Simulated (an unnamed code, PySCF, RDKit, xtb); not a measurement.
# Which structure has the formula GaGe2H3?, part 2 of 2

Only the formula GaGe2H3 is given. Aim: find the structure of lowest free energy at 298.15 K, then its properties.

xtb, the unnamed code and PySCF; isolated molecules. Earlier steps stand in the parts before.

**12. Putting it together**

Energies in kcal/mol from c983ar; G adds the thermal terms to the CCSD(T)/def2-TZVP energy.

| label | SMILES | spin | B3LYP/6-31G* | HF/def2-TZVP | MP2/def2-TZVP | CCSD(T)/def2-TZVP | G | share at equilibrium | T1 |
| --- | --- | --- | --- | --- | --- | --- | --- | --- | --- |
| c983ar | [GaH2]1[Ge][GeH]1 ‡ | singlet | 0.0 | 0.0 | 0.0 | 0.0 | 0.0 | 95.9 % | 0.015 |
| c983a | [H]1[Ge]2[GaH2][Ge]12 ‡ | singlet | -1.4 | -2.3 | 4.2 | 2.6 | 1.9 | 4.0 % | 0.015 |
| c645a | [Ga][GeH]1[H][GeH]1 ‡ | singlet | -5.4 | -1.9 | 10.5 | 5.3 | 4.6 | < 0.1 % | 0.015 |

‡ marks the bonded skeleton alone, with all bonds drawn single: no Lewis structure was assigned that passes a check against the bond lengths.

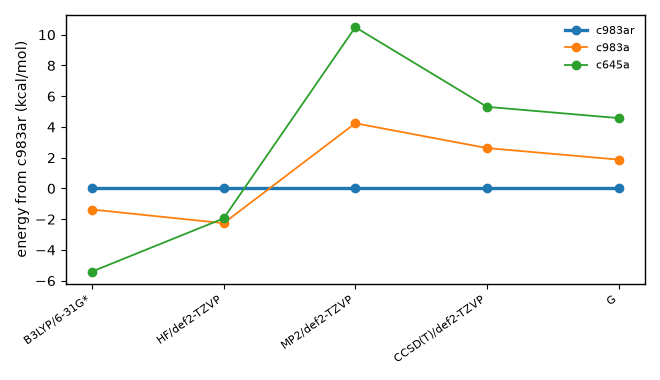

The finalists at each level, measured from c983ar.

Lowest found: c983ar, `[GaH2]1[Ge][GeH]1` ‡, a singlet of point group Cs. Bond lengths: Ga1–Ge3 2.602 Å, Ge2–Ge3 2.261 Å, Ga1–H4 1.577 Å, Ga1–H5 1.581 Å, Ge3–H6 1.560 Å. Angles: Ga1–Ge3–Ge2 65.6°, Ga1–Ge3–H6 102.6°, Ge2–Ge3–H6 168.1°, Ge3–Ga1–H4 146.9°, Ge3–Ga1–H5 95.5°, H4–Ga1–H5 117.5°.

```xyz
6

Ga    0.2162    0.3940    1.0314
Ge    1.6413   -1.4614    2.2738
Ge   -0.1190   -0.6093    3.4088
H     1.0719    0.3968   -0.2932
H    -1.0174    1.3795    1.1063
H    -1.3753    0.1564    3.9264
```

‡ marks the bonded skeleton alone, with all bonds drawn single: no Lewis structure was assigned that passes a check against the bond lengths.

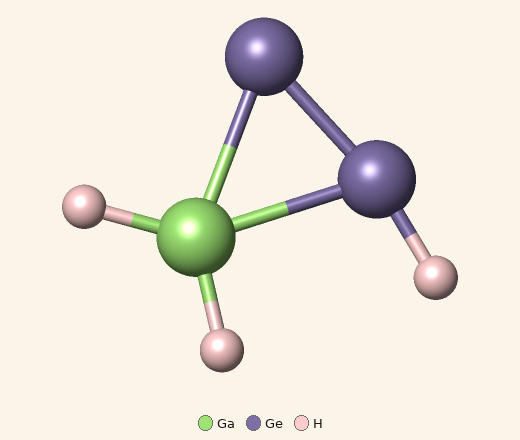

The lowest structure found, seen from a chosen angle (gallium green, germanium purple, hydrogen pink).

**13. Density, orbitals and dipole (PBE0/def2-TZVPD)**

The input, input.yaml:

```yaml
crystal:
  periodic: [false, false, false]
  atoms:
    - {symbol: Ga, position_ang: [0.216247, 0.394003, 1.031363]}
    - {symbol: Ge, position_ang: [1.641349, -1.461362, 2.273808]}
    - {symbol: Ge, position_ang: [-0.119006, -0.609341, 3.408829]}
    - {symbol: H, position_ang: [1.071888, 0.396826, -0.293191]}
    - {symbol: H, position_ang: [-1.017443, 1.379524, 1.106308]}
    - {symbol: H, position_ang: [-1.375258, 0.156376, 3.926374]}
basis:
  gaussian:
    orbitals: def2-TZVPD
hamiltonian:
  xc: pbe0
output:
  forces: true
  orbitals: {seedname: orbitals}
```

Run with:

```
$ dft run input.yaml --threads 2 --pin off --max-ram 4350MiB --events-out events.jsonl --progress --plain --runs-dir runs
```

The log of the run, cut to the lines that bear on the results:

```text
Warning: RAYON_NUM_THREADS=2 ignored (pool sized by the plan → 2); use --threads N
Functional definition: PBE0
  name "PBE0"
[...]
1429 factors; their error is unknown
[...]
mean field -165441.29366750 eV, -6079.8554021440 hartree, gradient 1.1e-5 eV, S^2 0.000000; 0 other end points of the search recorded, 0 dependent functions left out
[...]
reference -165441.29370296 eV, -6079.8554034472 hartree; 49, 49 occupied and 140, 140 virtual orbitals, 1429 factors
[...]
Atom 1 at     1.641349    -1.461362     2.273808 Å, force    -0.493855     0.318030     0.172014 eV/Å
Atom 2 at    -0.119006    -0.609341     3.408829 Å, force     0.213028     0.046058    -0.414026 eV/Å
Atom 3 at     1.071888     0.396826    -0.293191 Å, force    -0.054689    -0.023023     0.126961 eV/Å
Atom 4 at    -1.017443     1.379524     1.106308 Å, force     0.088954    -0.090124     0.030017 eV/Å
Atom 5 at    -1.375258     0.156376     3.926374 Å, force     0.199017    -0.134144    -0.058183 eV/Å
Dipole moment:    -0.023621    -0.056870     0.141872 e Å
```

It took 7.8 s on 2 threads of Arm Neoverse V2, shared host; peak memory 0.7 GiB.

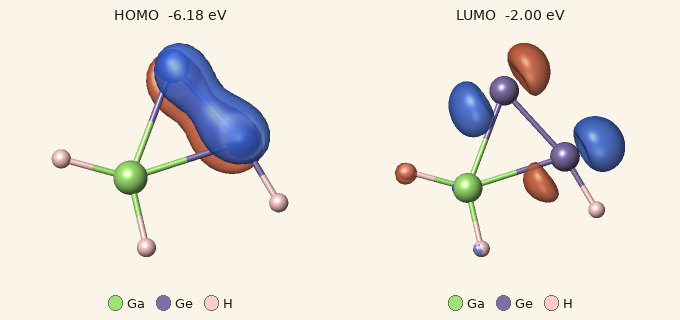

Frontier orbitals of this run, surfaces at ±0.2 Å^-3/2.

**14. Frequencies after a tight-binding relaxation (GFN2-xTB)**

The input, start.xyz:

```xyz
6
c983ar
Ga     0.216247     0.394003     1.031363
Ge     1.641349    -1.461362     2.273808
Ge    -0.119006    -0.609341     3.408829
H      1.071888     0.396826    -0.293191
H     -1.017443     1.379524     1.106308
H     -1.375258     0.156376     3.926374
```

Run with:

```
$ xtb start.xyz --gfn 2 --ohess tight
```

The log of the run, cut to the lines that bear on the results:

```text
[...]
         ::                     SUMMARY                     ::
         :::::::::::::::::::::::::::::::::::::::::::::::::::::
         :: total energy              -6.532458599229 Eh    ::
         :: gradient norm              0.000343009085 Eh/a0 ::
         :: HOMO-LUMO gap              1.672835448559 eV    ::
         ::.................................................::
         :: SCC energy                -6.552484737444 Eh    ::
         :: -> isotropic ES            0.002890108917 Eh    ::
         :: -> anisotropic ES         -0.000915845437 Eh    ::
         :: -> anisotropic XC         -0.000530914103 Eh    ::
         :: -> dispersion             -0.004637540008 Eh    ::
         :: repulsion energy           0.020026138215 Eh    ::
         :: add. restraining           0.000000000000 Eh    ::
         :: total charge              -0.000000000000 e     ::
         :::::::::::::::::::::::::::::::::::::::::::::::::::::
[...]
          | TOTAL ENERGY               -6.532458599141 Eh   |
          | TOTAL ENTHALPY             -6.508240160018 Eh   |
          | TOTAL FREE ENERGY          -6.550202982169 Eh   |
          | GRADIENT NORM               0.000343069634 Eh/α |
[...]
```

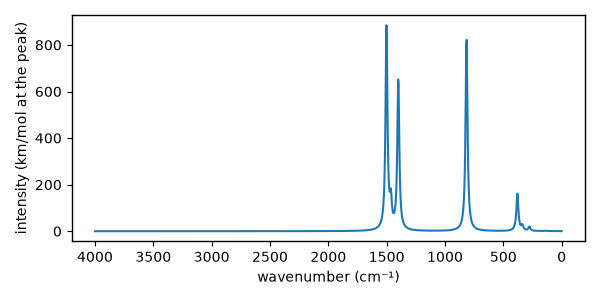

Harmonic infrared spectrum, unscaled, lines broadened by 10 cm⁻¹.

**15. Electronic excitations (TD-CAM-B3LYP/def2-SVPD)**

An in-house driver calls PySCF's response routines at TD-CAM-B3LYP/def2-SVPD; it has no typed input.

The log of the run:

```text
coarse grid: 29664 points
cycle   1  E = -6080.1611639160  dE = -1.644e+00  |g| = 6.253e-01  |ddm| = 2.643e+00
cycle   2  E = -6080.1631187393  dE = -1.955e-03  |g| = 6.512e-01  |ddm| = 1.031e+00
cycle   3  E = -6080.2035706355  dE = -4.045e-02  |g| = 3.413e-02  |ddm| = 4.966e-01
cycle   4  E = -6080.2037632663  dE = -1.926e-04  |g| = 1.935e-02  |ddm| = 4.982e-02
cycle   5  E = -6080.2038272514  dE = -6.399e-05  |g| = 3.630e-03  |ddm| = 3.539e-02
cycle   6  E = -6080.2038309138  dE = -3.662e-06  |g| = 2.672e-03  |ddm| = 8.659e-03
final grid: 55488 points
cycle   7  E = -6080.2038302521  dE =  3.444e-06  |g| = 4.324e-03  |ddm| = 1.063e-02
cycle   8  E = -6080.2038199369  dE =  1.032e-05  |g| = 7.272e-03  |ddm| = 1.520e-02
cycle   9  E = -6080.2038361801  dE = -1.624e-05  |g| = 1.527e-04  |ddm| = 9.701e-03
cycle  10  E = -6080.2038361861  dE = -6.004e-09  |g| = 5.264e-05  |ddm| = 2.034e-04
cycle  11  E = -6080.2038361891  dE = -2.958e-09  |g| = 1.683e-05  |ddm| = 3.138e-04
cycle  12  E = -6080.2038361893  dE = -2.001e-10  |g| = 4.583e-06  |ddm| = 5.060e-05
converged SCF energy = -6080.2038361893

Static polarisability (au): isotropic 114.546, principal 79.867 129.476 134.294

Singlet excitations
state   eV       nm        f      main configurations
  1   2.6062    475.7   0.00071   H->L 0.98
  2   3.3015    375.5   0.01400   H->L+1 0.70, H-1->L 0.29
  3   3.5032    353.9   0.01469   H->L+3 0.97
  4   3.8321    323.5   0.00126   H-1->L+1 0.97
  5   3.9736    312.0   0.04344   H->L+2 0.89
  6   4.3633    284.2   0.00004   H-1->L+2 0.96
  7   4.6086    269.0   0.02302   H-1->L+3 0.77, H-1->L 0.09
  8   4.6462    266.9   0.01616   H->L+4 0.94

Triplet excitations (Tamm-Dancoff, eV): 2.1287 2.2992 3.0498
```

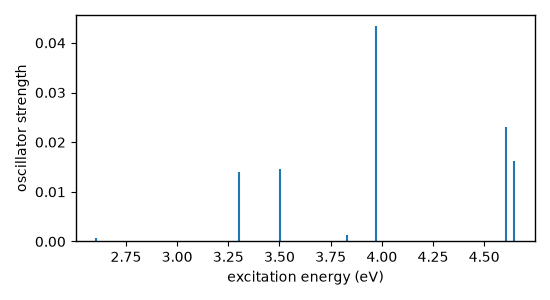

Vertical excitations as sticks.

The roots found:

| excited state | energy (eV) | strength |
| --- | --- | --- |
| 1 | 2.606 | 0.0007 |
| 2 | 3.301 | 0.0140 |
| 3 | 3.503 | 0.0147 |
| 4 | 3.832 | 0.0013 |
| 5 | 3.974 | 0.0434 |
| 6 | 4.363 | 0.0000 |
| 7 | 4.609 | 0.0230 |
| 8 | 4.646 | 0.0162 |

**16. NMR shieldings (GIAO PBE0/pcSseg-1)**

An in-house driver calls PySCF's response routines at GIAO PBE0/pcSseg-1; it has no typed input.

The log of the run:

```text
coarse grid: 29664 points
cycle   1  E = -6079.0949011957  dE = -1.790e+00  |g| = 1.440e+00  |ddm| = 2.843e+00
cycle   2  E = -6079.0568596150  dE =  3.804e-02  |g| = 1.439e+00  |ddm| = 1.286e+00
cycle   3  E = -6079.2071875085  dE = -1.503e-01  |g| = 1.446e-01  |ddm| = 7.984e-01
cycle   4  E = -6079.2087719734  dE = -1.584e-03  |g| = 6.404e-02  |ddm| = 1.403e-01
cycle   5  E = -6079.2093653091  dE = -5.933e-04  |g| = 2.123e-02  |ddm| = 8.549e-02
cycle   6  E = -6079.2095351915  dE = -1.699e-04  |g| = 4.650e-03  |ddm| = 3.139e-02
cycle   7  E = -6079.2095416474  dE = -6.456e-06  |g| = 1.249e-03  |ddm| = 7.410e-03
final grid: 55488 points
cycle   8  E = -6079.2095774889  dE =  4.626e-07  |g| = 1.904e-03  |ddm| = 4.616e-03
cycle   9  E = -6079.2095758471  dE =  1.642e-06  |g| = 3.243e-03  |ddm| = 6.432e-03
cycle  10  E = -6079.2095784984  dE = -2.651e-06  |g| = 4.718e-04  |ddm| = 3.886e-03
cycle  11  E = -6079.2095785867  dE = -8.831e-08  |g| = 1.278e-04  |ddm| = 7.503e-04
cycle  12  E = -6079.2095785920  dE = -5.296e-09  |g| = 2.047e-05  |ddm| = 1.744e-04
cycle  13  E = -6079.2095785920  dE = -4.547e-11  |g| = 2.109e-06  |ddm| = 1.091e-05
converged SCF energy = -6079.2095785920

GIAO shielding tensors (ppm)
atom      isotropic    diamagn.    paramagn.     s11        s22        s33       span
  0 Ga    1167.253    2638.863   -1471.610    513.937   1229.957   1757.865   1243.927
  1 Ge    1492.908    2758.166   -1265.258    925.336   1507.290   2046.099   1120.763
  2 Ge    1126.240    2761.229   -1634.989    728.316    760.707   1889.696   1161.380
  3 H       23.731      27.663      -3.932     18.019     19.963     33.213     15.194
  4 H       23.905      28.660      -4.756     17.856     20.370     33.488     15.632
  5 H       22.414      27.362      -4.948     14.186     14.237     38.818     24.631
```

Isotropic shieldings (absolute, not shifts):

| atoms | shielding (ppm) |
| --- | --- |
| Ga1 | 1167.3 |
| Ge2 | 1492.9 |
| Ge3 | 1126.2 |
| H4 | 23.73 |
| H5 | 23.90 |
| H6 | 22.41 |

**17. The cation at the same geometry (PBE0/def2-TZVPD)**

Changes to input.yaml since step 13:

```diff
@@ -12,6 +12,7 @@
     orbitals: def2-TZVPD
+total_charge: 1
+magnetization:
+  spin_polarized: true
+  initial_magnetization: 1
 hamiltonian:
   xc: pbe0
-output:
-  forces: true
-  orbitals: {seedname: orbitals}
```

Run with:

```
$ dft run input.yaml --threads 2 --pin off --max-ram 4350MiB --events-out events.jsonl --progress --plain --runs-dir runs
```

The log of the run, cut to the lines that bear on the results:

```text
Warning: RAYON_NUM_THREADS=2 ignored (pool sized by the plan → 2); use --threads N
Functional definition: PBE0
  name "PBE0"
[...]
1429 factors; their error is unknown
[...]
mean field -165433.35782503 eV, -6079.5637653125 hartree, gradient 2.3e-5 eV, S^2 0.753435; 2 other end points of the search recorded, 0 dependent functions left out
reference -165433.35786121 eV, -6079.5637666419 hartree; 49, 48 occupied and 140, 141 virtual orbitals, 1429 factors
Total energy: -165433.35786121 eV, -6079.5637666419 hartree
```

Wall time 14 s (2 threads of Arm Neoverse V2, shared host); peak memory 0.95 GiB.

Difference from the parent: 7.94 eV.

**18. The anion at the same geometry (PBE0/def2-TZVPD)**

The input, input.yaml:

```yaml
crystal:
  periodic: [false, false, false]
  atoms:
    - symbol: Ga
      position_ang: [0.216247, 0.394003, 1.031363]
    - symbol: Ge
      position_ang: [1.641349, -1.461362, 2.273808]
    - symbol: Ge
      position_ang: [-0.119006, -0.609341, 3.408829]
    - symbol: H
      position_ang: [1.071888, 0.396826, -0.293191]
    - symbol: H
      position_ang: [-1.017443, 1.379524, 1.106308]
    - symbol: H
      position_ang: [-1.375258, 0.156376, 3.926374]
basis:
  gaussian:
    orbitals: def2-TZVPD
total_charge: -1
magnetization:
  spin_polarized: true
  initial_magnetization: 1
hamiltonian:
  xc: pbe0
scf:
  lower_state_search: "off"
```

Run with:

```
$ dft run input.yaml --threads 2 --pin off --max-ram 4350MiB --events-out events.jsonl --progress --plain --runs-dir runs
```

The log of the run, cut to the lines that bear on the results:

```text
Warning: RAYON_NUM_THREADS=2 ignored (pool sized by the plan → 2); use --threads N
Functional definition: PBE0
  name "PBE0"
[...]
1429 factors; their error is unknown
[...]
mean field -165441.69975588 eV, -6079.8703256167 hartree, gradient 8.0e-6 eV, S^2 0.761045; 0 other end points of the search recorded, 0 dependent functions left out
reference -165441.69979562 eV, -6079.8703270772 hartree; 50, 49 occupied and 139, 140 virtual orbitals, 1429 factors
Total energy: -165441.69979562 eV, -6079.8703270772 hartree
Checks for a lower state left out: stability, starts, cluster_reference, orbital_swaps, neighbouring_geometries, increment
```

Run time: 10 s. Hardware: 2 threads of Arm Neoverse V2, shared host; peak memory 0.81 GiB.

Parent less the species with the added electron: 0.41 eV.

**19. The triplet at the same geometry (PBE0/def2-TZVPD)**

The input, input.yaml:

```yaml
crystal:
  periodic: [false, false, false]
  atoms:
    - {symbol: Ga, position_ang: [0.216247, 0.394003, 1.031363]}
    - {symbol: Ge, position_ang: [1.641349, -1.461362, 2.273808]}
    - {symbol: Ge, position_ang: [-0.119006, -0.609341, 3.408829]}
    - {symbol: H, position_ang: [1.071888, 0.396826, -0.293191]}
    - {symbol: H, position_ang: [-1.017443, 1.379524, 1.106308]}
    - {symbol: H, position_ang: [-1.375258, 0.156376, 3.926374]}
basis:
  gaussian: {orbitals: def2-TZVPD}
magnetization: {spin_polarized: true, initial_magnetization: 2}
hamiltonian: {xc: pbe0}
```

Run with:

```
$ dft run input.yaml --threads 2 --pin off --max-ram 4350MiB --events-out events.jsonl --progress --plain --runs-dir runs
```

The log of the run, cut to the lines that bear on the results:

```text
Warning: RAYON_NUM_THREADS=2 ignored (pool sized by the plan → 2); use --threads N
Functional definition: PBE0
  name "PBE0"
[...]
1429 factors; their error is unknown
[...]
mean field -165439.12441889 eV, -6079.7756837280 hartree, gradient 8.2e-6 eV, S^2 2.009891; 7 other end points of the search recorded, 0 dependent functions left out
reference -165439.12445928 eV, -6079.7756852125 hartree; 50, 48 occupied and 139, 141 virtual orbitals, 1429 factors
Total energy: -165439.12445928 eV, -6079.7756852125 hartree
```

Wall time 47 s (2 threads of Arm Neoverse V2, shared host); peak memory 1.4 GiB.

It lies 2.17 eV above the singlet.

**20. Outcome**

This closing draws on all 2 parts.

```
                                               quantity                                                                                value
                                 lowest structure found                                                     [GaH2]1[Ge][GeH]1 ‡, singlet, Cs
                                          next finalist                           [H]1[Ge]2[GaH2][Ge]12 ‡, singlet, 1.9 kcal/mol higher in G
              share at equilibrium, among the finalists                                                                               95.9 %
                                                 funnel  31 starts, 15 minima at GFN2-xTB, 17 screening runs, 1 rescued, 3 relaxed, 3 ranked
harmonic wavenumbers, lowest and highest (B3LYP/6-31G*)                                                                    135 and 2015 cm⁻¹
                    rotational constants, same geometry                                                       0.08593, 0.06093, 0.03565 cm⁻¹
                        dipole moment (PBE0/def2-TZVPD)                                                                               0.74 D
                          HOMO energy (PBE0/def2-TZVPD)                                                                             -6.18 eV
                          LUMO energy (PBE0/def2-TZVPD)                                                                             -2.00 eV
                        HOMO–LUMO gap (PBE0/def2-TZVPD)                                                                              4.18 eV
             lowest excitation (TD-CAM-B3LYP/def2-SVPD)                                                                  2.61 eV (f = 0.001)
           strongest of the states computed, same level                                                                  3.97 eV (f = 0.043)
    lowest triplet excitation, same level, Tamm-Dancoff                                                                              2.13 eV
                             vertical ionisation energy                                                                              7.94 eV
                             vertical electron affinity                                                                              0.41 eV
                          vertical triplet less singlet                                                                             +2.17 eV
```

In words: `[GaH2]1[Ge][GeH]1` ‡ comes out lowest. Its margin of 1.9 kcal/mol is inside the likely error of CCSD(T)/def2-TZVP with harmonic terms (about 2 kcal/mol), so the order of the first two is not settled. MP2/def2-TZVP already puts its bonding pattern lowest among the structures in one piece; B3LYP/6-31G* favours the singlet [Ga][GeH]1[H][GeH]1 ‡; HF/def2-TZVP favours the singlet [H]1[Ge]2[GaH2][Ge]12 ‡. One minimum inside the window was never screened. Lowest found is not proven lowest: the search is finite, and each finalist counts with one conformer. Patterns outside the rules of the enumeration were met only by chance.

‡ marks the bonded skeleton alone, with all bonds drawn single: no Lewis structure was assigned that passes a check against the bond lengths.
